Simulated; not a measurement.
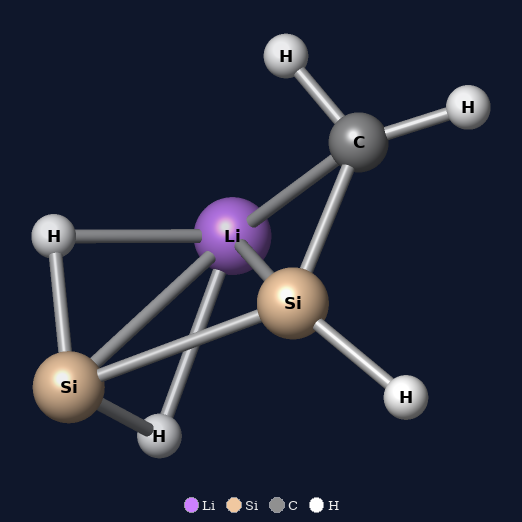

Computed geometry: PBE0-D4/def2-TZVP optimisation. No frequency run is at hand to confirm it as a minimum. Properties computed with RKS PBE0-D4/def2-TZVPP.

Computed properties:

The species is CH5LiSi2.
- HOMO energy (Kohn–Sham orbital): −5.89 eV
- LUMO energy (Kohn–Sham orbital): −1.58 eV
- HOMO–LUMO gap: 4.31 eV
- dispersion correction: −15.7 kJ/mol

Timing: the PBE0-D4/def2-TZVPP run behind this (9 atoms in its input) took 3.6 s (wall time) on 2 threads of Arm Neoverse V2. The host was shared, so the time is rough. The program was a development build.
